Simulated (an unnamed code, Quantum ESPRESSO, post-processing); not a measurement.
# Thickness dependence of honeycomb GeSe, part 5 of 7

Aim: screening, gap and ionisation potential of honeycomb GeSe against the number of layers.

Quantum ESPRESSO 7.5; plane-wave DFT, PBE, SG15 norm-conserving pseudopotentials; geometry by the unnamed code with PAW datasets.

So far. Step 7 (Bands along a path, 1 layer: no field): Along this path the valence top lies between K and Γ and the conduction bottom between Γ and M. Step 13 (Potential by pp.x, 2 layers): The slope in the vacuum is 0.100 eV/Å for an applied 0.10 V/Å, as it should be.

## Step 14: Bands along a path, 2 layers: no field

n2.f0.bands.in

```
&control
  prefix = 'n2.f0.bands'
  outdir = './out'
  pseudo_dir = './pseudo'
  calculation = 'bands'
  tefield = .true.
  dipfield = .true.
/
&system
  ibrav = 0
  nat = 4
  ntyp = 2
  ecutwfc = 60
  ecutrho = 240
  occupations = 'smearing'
  smearing = 'fd'
  degauss = 0.004
  edir = 3
  emaxpos = 0.97
  eopreg = 0.04
  eamp = 0.0
  nbnd = 24
/
&electrons
  conv_thr = 1e-07
  mixing_beta = 0.4
  electron_maxstep = 120
  mixing_mode = 'local-TF'
/
ATOMIC_SPECIES
  Se  78.9710  Se_ONCV_PBE-1.2.upf
  Ge  72.6300  Ge_ONCV_PBE-1.2.upf
CELL_PARAMETERS angstrom
  3.62854219186662 0.00000000000000 -0.00000000000000
  -1.81427109593331 3.14240971686017 -0.00000000000000
  -0.00000000000000 -0.00000000000000 23.20000000000000
ATOMIC_POSITIONS crystal
  Se  0.666666666667 0.333333333333 0.355209612451
  Ge  0.333333333333 0.666666666667 0.417897198499
  Se  0.333333333333 0.666666666667 0.582051610411
  Ge  0.666666666667 0.333333333333 0.644841578640
K_POINTS crystal_b
4
  0.0000000000 0.0000000000 0.0000000000 12
  0.5000000000 0.0000000000 0.0000000000 12
  0.3333333333 0.3333333333 0.0000000000 12
  0.0000000000 0.0000000000 0.0000000000 1
```

Started as:

```
$ cp -r out/n2.f0.save out/n2.f0.bands.save
$ cp out/n2.f0.xml out/n2.f0.bands.xml
$ OMP_NUM_THREADS=1 mpirun -n 4 pw.x -nk 4 -in n2.f0.bands.in > n2.f0.bands.out
```

Log:

```text
[banner, memory and clock lines left out]
Program PWSCF v.7.5 starts

          URL

     Presently no symmetry can be used with electric field

     Atomic positions and unit cell read from directory:
     ./out/n2.f0.bands.save/

     G-vector sticks info

     bravais-lattice index     =            0
     lattice parameter (alat)  =       6.8570  a.u.
     unit-cell volume          =    1785.1700 (a.u.)^3
     number of atoms/cell      =            4
     number of atomic types    =            2
     number of electrons       =        40.00
     number of Kohn-Sham states=           24
     kinetic-energy cutoff     =      60.0000  Ry
     charge density cutoff     =     240.0000  Ry
     Exchange-correlation= PBE
                           (   1   4   3   4   0   0   0)

     celldm(1)=   6.856951  celldm(2)=   0.000000  celldm(3)=   0.000000
     celldm(4)=   0.000000  celldm(5)=   0.000000  celldm(6)=   0.000000

     crystal axes: (cart. coord. in units of alat)
               a(1) = (   1.000000   0.000000  -0.000000 )
               a(2) = (  -0.500000   0.866025  -0.000000 )
               a(3) = (  -0.000000  -0.000000   6.393752 )

     reciprocal axes: (cart. coord. in units 2 pi/alat)
               b(1) = (  1.000000  0.577350  0.000000 )
               b(2) = (  0.000000  1.154701  0.000000 )
               b(3) = (  0.000000  0.000000  0.156403 )

     PseudoPot. # 1 for Se read from file:
     ./pseudo/Se_ONCV_PBE-1.2.upf
     Pseudo is Norm-conserving, Zval =  6.0
     Generated using ONCVPSP code by D. R. Hamann
     Using radial grid of  602 points,  6 beta functions with:
                l(1) =   0
                l(2) =   0
                l(3) =   1
                l(4) =   1
                l(5) =   2
                l(6) =   2

     PseudoPot. # 2 for Ge read from file:
     ./pseudo/Ge_ONCV_PBE-1.2.upf
     Pseudo is Norm-conserving, Zval = 14.0
     Generated using ONCVPSP code by D. R. Hamann
     Using radial grid of  602 points,  6 beta functions with:
                l(1) =   0
                l(2) =   0
                l(3) =   1
                l(4) =   1
                l(5) =   2
                l(6) =   2

     atomic species   valence    mass     pseudopotential
     Se                6.00    78.97100     Se( 1.00)
     Ge               14.00    72.63000     Ge( 1.00)

     No symmetry found

   Cartesian axes

     site n.     atom                  positions (alat units)
         1        Se     tau(   1) = (   0.5000000   0.2886751   2.2711223  )
         2        Ge     tau(   2) = (  -0.0000000   0.5773503   2.6719312  )
         3        Se     tau(   3) = (  -0.0000000   0.5773503   3.7214938  )
         4        Ge     tau(   4) = (   0.5000000   0.2886751   4.1229573  )

     number of k points=    37  Fermi-Dirac smearing, width (Ry)=  0.0040
                       cart. coord. in units 2pi/alat
        k(    1) = (   0.0000000   0.0000000   0.0000000), wk =   0.0540541
        k(    2) = (   0.0416667   0.0240563   0.0000000), wk =   0.0540541
        k(    3) = (   0.0833333   0.0481125   0.0000000), wk =   0.0540541
        k(    4) = (   0.1250000   0.0721688   0.0000000), wk =   0.0540541
        k(    5) = (   0.1666667   0.0962250   0.0000000), wk =   0.0540541
        k(    6) = (   0.2083333   0.1202813   0.0000000), wk =   0.0540541
        k(    7) = (   0.2500000   0.1443376   0.0000000), wk =   0.0540541
        k(    8) = (   0.2916667   0.1683938   0.0000000), wk =   0.0540541
        k(    9) = (   0.3333333   0.1924501   0.0000000), wk =   0.0540541
        k(   10) = (   0.3750000   0.2165064   0.0000000), wk =   0.0540541
        k(   11) = (   0.4166667   0.2405626   0.0000000), wk =   0.0540541
        k(   12) = (   0.4583333   0.2646189   0.0000000), wk =   0.0540541
        k(   13) = (   0.5000000   0.2886751   0.0000000), wk =   0.0540541
        k(   14) = (   0.4861111   0.3127314   0.0000000), wk =   0.0540541
        k(   15) = (   0.4722222   0.3367877   0.0000000), wk =   0.0540541
        k(   16) = (   0.4583333   0.3608439   0.0000000), wk =   0.0540541
        k(   17) = (   0.4444444   0.3849002   0.0000000), wk =   0.0540541
        k(   18) = (   0.4305556   0.4089564   0.0000000), wk =   0.0540541
        k(   19) = (   0.4166667   0.4330127   0.0000000), wk =   0.0540541
        k(   20) = (   0.4027778   0.4570690   0.0000000), wk =   0.0540541
        k(   21) = (   0.3888889   0.4811252   0.0000000), wk =   0.0540541
        k(   22) = (   0.3750000   0.5051815   0.0000000), wk =   0.0540541
        k(   23) = (   0.3611111   0.5292377   0.0000000), wk =   0.0540541
        k(   24) = (   0.3472222   0.5532940   0.0000000), wk =   0.0540541
        k(   25) = (   0.3333333   0.5773503   0.0000000), wk =   0.0540541
        k(   26) = (   0.3055556   0.5292377   0.0000000), wk =   0.0540541
        k(   27) = (   0.2777778   0.4811252   0.0000000), wk =   0.0540541
        k(   28) = (   0.2500000   0.4330127   0.0000000), wk =   0.0540541
        k(   29) = (   0.2222222   0.3849002   0.0000000), wk =   0.0540541
        k(   30) = (   0.1944444   0.3367877   0.0000000), wk =   0.0540541
        k(   31) = (   0.1666667   0.2886751   0.0000000), wk =   0.0540541
        k(   32) = (   0.1388889   0.2405626   0.0000000), wk =   0.0540541
        k(   33) = (   0.1111111   0.1924501   0.0000000), wk =   0.0540541
        k(   34) = (   0.0833333   0.1443376   0.0000000), wk =   0.0540541
        k(   35) = (   0.0555556   0.0962250   0.0000000), wk =   0.0540541
        k(   36) = (   0.0277778   0.0481125   0.0000000), wk =   0.0540541
        k(   37) = (   0.0000000   0.0000000   0.0000000), wk =   0.0540541

     Dense  grid:   111925 G-vectors     FFT dimensions: (  36,  36, 225)

     The potential is recalculated from file :
     ./out/n2.f0.bands.save/charge-density

     Adding external electric field

     Computed dipole along edir(3) :
        Dipole                0.1003 Ry au,          0.2550 Debye
        Dipole field          0.0007 Ry au,

        Potential amp.       -0.0594 Ry
        Total length         42.0880 bohr

     Starting wfcs are random

     Band Structure Calculation
     Davidson diagonalization with overlap

     ethr =  2.50E-10,  avg # of iterations = 60.6

     End of band structure calculation

          k = 0.0000 0.0000 0.0000 ( 14179 PWs)   bands (ev):

   -24.9727 -24.9727 -24.8841 -24.8841 -24.8592 -24.5493 -24.5493 -24.4615
   -24.4615 -24.4367 -14.7229 -14.2863  -7.7656  -7.2420  -1.9474  -1.2866
    -1.2866  -0.8514  -0.8514  -0.8496   1.3269   2.0299   3.4258   3.4258

          k = 0.0417 0.0241 0.0000 ( 14127 PWs)   bands (ev):

[...]
-24.9765 -24.9595 -24.8937 -24.8860 -24.8514 -24.5532 -24.5361 -24.4711
   -24.4634 -24.4289 -13.5226 -13.0832  -8.1830  -7.7569  -4.4676  -3.9443
    -2.5904  -2.1579  -1.9735  -1.3267   0.9032   1.5521   2.7850   3.5134

          k = 0.4167 0.2406 0.0000 ( 13976 PWs)   bands (ev):

   -24.9769 -24.9582 -24.8946 -24.8862 -24.8507 -24.5536 -24.5349 -24.4720
   -24.4636 -24.4282 -13.3616 -12.9216  -8.3793  -7.9566  -4.4106  -3.8847
    -2.6808  -2.2485  -2.1848  -1.5644   0.9946   1.5828   2.5694   3.3225

          k = 0.4583 0.2646 0.0000 ( 13962 PWs)   bands (ev):

   -24.9772 -24.9574 -24.8951 -24.8863 -24.8502 -24.5539 -24.5341 -24.4725
   -24.4637 -24.4277 -13.2520 -12.8115  -8.5206  -8.0994  -4.3343  -3.8106
    -2.7360  -2.3542  -2.3038  -1.7450   1.1048   1.5980   2.4236   3.1951

          k = 0.5000 0.2887 0.0000 ( 13946 PWs)   bands (ev):

   -24.9772 -24.9572 -24.8953 -24.8863 -24.8501 -24.5540 -24.5338 -24.4727
   -24.4638 -24.4275 -13.2128 -12.7722  -8.5720  -8.1513  -4.2992  -3.7775
    -2.7546  -2.4201  -2.3224  -1.8139   1.1583   1.5957   2.3727   3.1500

          k = 0.4861 0.3127 0.0000 ( 13950 PWs)   bands (ev):

   -24.9771 -24.9572 -24.8953 -24.8864 -24.8501 -24.5539 -24.5339 -24.4727
   -24.4638 -24.4275 -13.2094 -12.7688  -8.5699  -8.1493  -4.2990  -3.7791
    -2.8077  -2.4077  -2.3619  -1.8022   1.1962   1.6271   2.3996   3.1533

          k = 0.4722 0.3368 0.0000 ( 13942 PWs)   bands (ev):

   -24.9769 -24.9575 -24.8952 -24.8865 -24.8500 -24.5536 -24.5341 -24.4726
   -24.4639 -24.4275 -13.1994 -12.7587  -8.5636  -8.1432  -4.3000  -3.7860
    -2.9379  -2.4960  -2.3569  -1.7767   1.2946   1.7107   2.4837   3.1626

          k = 0.4583 0.3608 0.0000 ( 13942 PWs)   bands (ev):

   -24.9764 -24.9578 -24.8951 -24.8868 -24.8500 -24.5531 -24.5345 -24.4725
   -24.4642 -24.4275 -13.1830 -12.7423  -8.5539  -8.1337  -4.3064  -3.8037
    -3.1036  -2.6527  -2.3226  -1.7497   1.4117   1.8237   2.6282   3.1739

          k = 0.4444 0.3849 0.0000 ( 13958 PWs)   bands (ev):

   -24.9758 -24.9583 -24.8949 -24.8871 -24.8499 -24.5525 -24.5350 -24.4723
   -24.4645 -24.4274 -13.1610 -12.7202  -8.5416  -8.1217  -4.3272  -3.8422
    -3.2721  -2.8129  -2.2920  -1.7264   1.4979   1.9405   2.8194   3.1700

          k = 0.4306 0.4090 0.0000 ( 13934 PWs)   bands (ev):

   -24.9750 -24.9589 -24.8947 -24.8874 -24.8499 -24.5517 -24.5356 -24.4721
   -24.4649 -24.4273 -13.1343 -12.6934  -8.5280  -8.1085  -4.3749  -3.9114
    -3.4155  -2.9434  -2.2657  -1.7080   1.5263   2.0240   3.0204   3.1297

          k = 0.4167 0.4330 0.0000 ( 13964 PWs)   bands (ev):

   -24.9742 -24.9596 -24.8944 -24.8879 -24.8498 -24.5509 -24.5363 -24.4718
   -24.4653 -24.4272 -13.1042 -12.6632  -8.5146  -8.0955  -4.4597  -4.0133
    -3.5139  -3.0239  -2.2442  -1.6957   1.4981   2.0405   3.0573   3.2157

          k = 0.4028 0.4571 0.0000 ( 13990 PWs)   bands (ev):

   -24.9732 -24.9603 -24.8941 -24.8883 -24.8497 -24.5499 -24.5370 -24.4715
   -24.4657 -24.4271 -13.0723 -12.6311  -8.5030  -8.0844  -4.5760  -4.1380
    -3.5614  -3.0548  -2.2283  -1.6909   1.4271   1.9925   3.0197   3.3465

          k = 0.3889 0.4811 0.0000 ( 13990 PWs)   bands (ev):

   -24.9723 -24.9611 -24.8938 -24.8888 -24.8496 -24.5490 -24.5378 -24.4712
   -24.4662 -24.4271 -13.0405 -12.5992  -8.4946  -8.0766  -4.7034  -4.2686
    -3.5665  -3.0506  -2.2192  -1.6949   1.3326   1.9085   3.0130   3.4217

          k = 0.3750 0.5052 0.0000 ( 13992 PWs)   bands (ev):

   -24.9714 -24.9618 -24.8936 -24.8892 -24.8495 -24.5481 -24.5385 -24.4710
   -24.4666 -24.4270 -13.0110 -12.5696  -8.4903  -8.0728  -4.8207  -4.3869
    -3.5455  -3.0271  -2.2171  -1.7078   1.2356   1.8173   3.0354   3.4577

          k = 0.3611 0.5292 0.0000 ( 13982 PWs)   bands (ev):

   -24.9707 -24.9624 -24.8933 -24.8896 -24.8494 -24.5474 -24.5391 -24.4707
   -24.4670 -24.4269 -12.9866 -12.5450  -8.4899  -8.0728  -4.9128  -4.4793
    -3.5137  -2.9977  -2.2209  -1.7273   1.1540   1.7399   3.0775   3.4676

          k = 0.3472 0.5533 0.0000 ( 13988 PWs)   bands (ev):

   -24.9702 -24.9628 -24.8932 -24.8898 -24.8494 -24.5469 -24.5395 -24.4706
   -24.4673 -24.4268 -12.9699 -12.5282  -8.4920  -8.0751  -4.9707  -4.5373
    -3.4851  -2.9734  -2.2271  -1.7470   1.1003   1.6893   3.1239   3.4588

          k = 0.3333 0.5774 0.0000 ( 13986 PWs)   bands (ev):

   -24.9700 -24.9630 -24.8931 -24.8899 -24.8494 -24.5467 -24.5396 -24.4705
   -24.4674 -24.4268 -12.9637 -12.5220  -8.4935  -8.0767  -4.9904  -4.5569
    -3.4729  -2.9635  -2.2306  -1.7564   1.0817   1.6719   3.1480   3.4489

          k = 0.3056 0.5292 0.0000 ( 13998 PWs)   bands (ev):

   -24.9706 -24.9626 -24.8933 -24.8896 -24.8495 -24.5473 -24.5392 -24.4707
   -24.4671 -24.4269 -12.9929 -12.5514  -8.4786  -8.0614  -4.9138  -4.4804
    -3.5360  -3.0148  -2.2014  -1.7012   1.1549   1.7379   3.0252   3.5092

          k = 0.2778 0.4811 0.0000 ( 13958 PWs)   bands (ev):

   -24.9717 -24.9619 -24.8934 -24.8890 -24.8498 -24.5484 -24.5386 -24.4708
   -24.4664 -24.4272 -13.0873 -12.6462  -8.4137  -7.9952  -4.6985  -4.2654
    -3.7112  -3.1728  -2.0870  -1.5374   1.3535   1.9026   2.7856   3.5407

          k = 0.2500 0.4330 0.0000 ( 13980 PWs)   bands (ev):

   -24.9728 -24.9616 -24.8933 -24.8882 -24.8503 -24.5494 -24.5382 -24.4708
   -24.4656 -24.4278 -13.2455 -12.8051  -8.2848  -7.8638  -4.3732  -3.9470
    -3.9176  -3.3814  -1.9110  -1.3143   1.6228   2.0511   2.6519   3.3802

          k = 0.2222 0.3849 0.0000 ( 14021 PWs)   bands (ev):

   -24.9736 -24.9619 -24.8929 -24.8874 -24.8512 -24.5503 -24.5385 -24.4703
   -24.4648 -24.4287 -13.4521 -13.0125  -8.1068  -7.6815  -4.0999  -3.9627
    -3.5690  -3.5229  -1.7347  -1.0840   1.8192   2.1071   2.7946   3.2131

          k = 0.1944 0.3368 0.0000 ( 14027 PWs)   bands (ev):

   -24.9740 -24.9628 -24.8920 -24.8866 -24.8523 -24.5507 -24.5394 -24.4694
   -24.4640 -24.4298 -13.6850 -13.2461  -7.9188  -7.4853  -4.1609  -3.6390
    -3.5032  -3.0710  -1.6078  -0.8853   1.8040   2.2525   3.0020   3.2701

          k = 0.1667 0.2887 0.0000 ( 14041 PWs)   bands (ev):

   -24.9742 -24.9642 -24.8907 -24.8859 -24.8536 -24.5509 -24.5409 -24.4681
   -24.4633 -24.4311 -13.9224 -13.4842  -7.7681  -7.3205  -4.0650  -3.5623
    -3.0179  -2.5855  -1.5553  -0.7448   1.8025   2.3258   3.1796   3.4917

          k = 0.1389 0.2406 0.0000 ( 14039 PWs)   bands (ev):

   -24.9740 -24.9660 -24.8892 -24.8854 -24.8550 -24.5507 -24.5427 -24.4667
   -24.4628 -24.4324 -14.1465 -13.7088  -7.6855  -7.2183  -3.7878  -3.3035
    -2.5394  -2.1071  -1.5720  -0.6725   1.8788   2.3808   3.2600   3.6045

          k = 0.1111 0.1925 0.0000 ( 14047 PWs)   bands (ev):

   -24.9737 -24.9679 -24.8877 -24.8849 -24.8563 -24.5504 -24.5446 -24.4651
   -24.4623 -24.4338 -14.3440 -13.9068  -7.6683  -7.1808  -3.3463  -2.8732
    -2.1046  -1.6806  -1.6217  -0.6592   2.0079   2.4671   3.1933   3.5545

          k = 0.0833 0.1443 0.0000 ( 14039 PWs)   bands (ev):

   -24.9733 -24.9698 -24.8863 -24.8845 -24.8575 -24.5500 -24.5465 -24.4637
   -24.4619 -24.4350 -14.5057 -14.0687  -7.6911  -7.1871  -2.7923  -2.3179
    -1.7538  -1.6924  -1.3105  -0.6831   2.0768   2.5333   3.1560   3.4514

          k = 0.0556 0.0962 0.0000 ( 14089 PWs)   bands (ev):

   -24.9730 -24.9713 -24.8851 -24.8843 -24.8584 -24.5497 -24.5480 -24.4625
   -24.4617 -24.4359 -14.6251 -14.1884  -7.7265  -7.2113  -2.2318  -1.7426
    -1.6841  -1.4867  -1.0528  -0.7214   1.8833   2.4770   3.1953   3.5211

          k = 0.0278 0.0481 0.0000 ( 14113 PWs)   bands (ev):

   -24.9727 -24.9723 -24.8843 -24.8841 -24.8590 -24.5494 -24.5490 -24.4617
   -24.4615 -24.4365 -14.6983 -14.2617  -7.7550  -7.2334  -1.9687  -1.4886
    -1.3360  -1.1608  -0.9010  -0.7631   1.5224   2.2004   3.3390   3.4696

          k = 0.0000 0.0000 0.0000 ( 14179 PWs)   bands (ev):

   -24.9727 -24.9727 -24.8841 -24.8841 -24.8592 -24.5493 -24.5493 -24.4615
   -24.4615 -24.4367 -14.7229 -14.2863  -7.7656  -7.2420  -1.9474  -1.2866
    -1.2866  -0.8514  -0.8514  -0.8496   1.3269   2.0299   3.4258   3.4258

     XML data file, pseudopotentials, collected wavefunctions

```

Read from the output:

```
dipole along the normal              : 0.05309 e·Å
valence top, on the run's zero       : -0.6592 eV
conduction bottom, on the run's zero : 0.8862 eV
gap by band count                    : 1.545 eV
```

Band numbers count within the set of bands kept for display. The electronic bands at the labelled points (eV, zero at the highest filled level of the SCF mesh; v1 is the highest filled band, c1 the lowest empty one):

| point | v4 | v3 | v2 | v1 | c1 | c2 | c3 | c4 |
| --- | --- | --- | --- | --- | --- | --- | --- | --- |
| Γ | -0.62 | -0.18 | -0.18 | -0.18 | 2.00 | 2.70 | 4.10 | 4.10 |
| M | -2.08 | -1.75 | -1.65 | -1.14 | 1.83 | 2.27 | 3.04 | 3.82 |
| K | -2.80 | -2.29 | -1.56 | -1.09 | 1.75 | 2.34 | 3.82 | 4.12 |
| Γ | -0.62 | -0.18 | -0.18 | -0.18 | 2.00 | 2.70 | 4.10 | 4.10 |

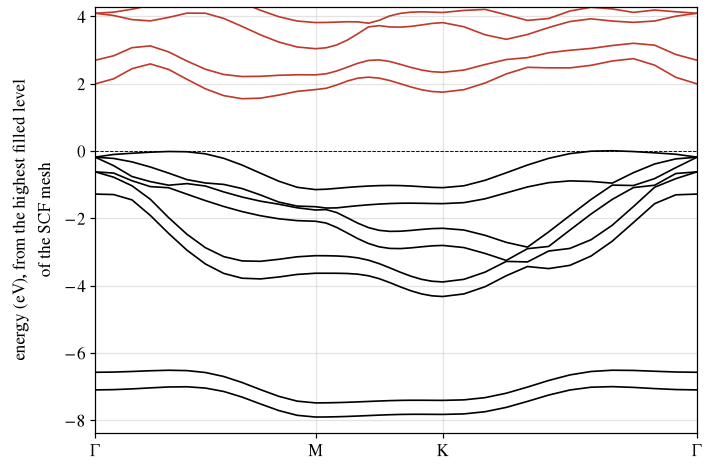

Electronic bands along the path; lines of filled and empty bands in two colours.

Along this path the valence top lies between K and Γ and the conduction bottom between Γ and M.

## Step 15: Polarisability from the dipole between 0 and 0.1 V/A, 2 layers

Numbers from this step:

| Property | Result |
| --- | --- |
| change of slope in the vacuum | 0.09997 eV/Å |
| polarisability a cell | 7.428 Å³ |
| sheet polarisability 4πα/A | 8.186 Å |

Table of change of the potential energy, second field less first by z:

| z (Å) | change of the potential energy, second field less first (eV) |
| --- | --- |
| 0.0 | -0.379 |
| 2.5 | -0.504 |
| 5.0 | -0.255 |
| 7.5 | -0.0585 |
| 10.0 | -0.0474 |
| 12.5 | 0.0479 |
| 15.0 | 0.0620 |
| 17.5 | 0.182 |
| 20.0 | 0.428 |
| 22.5 | 0.651 |

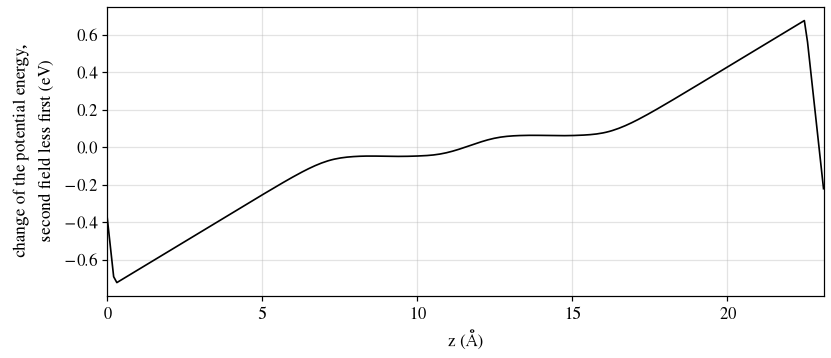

Change of the potential energy, second field less first against z.

(Continued in part 6 of 7.)

[Logs are printed without paths, hosts, clocks, repeated set-up lines and the standing remarks that a program may print on its own settings, such as how far it seeks lower states.]

[Hosts, paths, dates, database ids (printed as entryN), source tags and the programs' standing remarks are cut or masked in the printed files.]

[Maps of the electrostatic potential energy from the unnamed code leave out the sawtooth potential of an applied field or a dipole correction, so their vacuum need not be flat; planar profiles and work functions include it.]
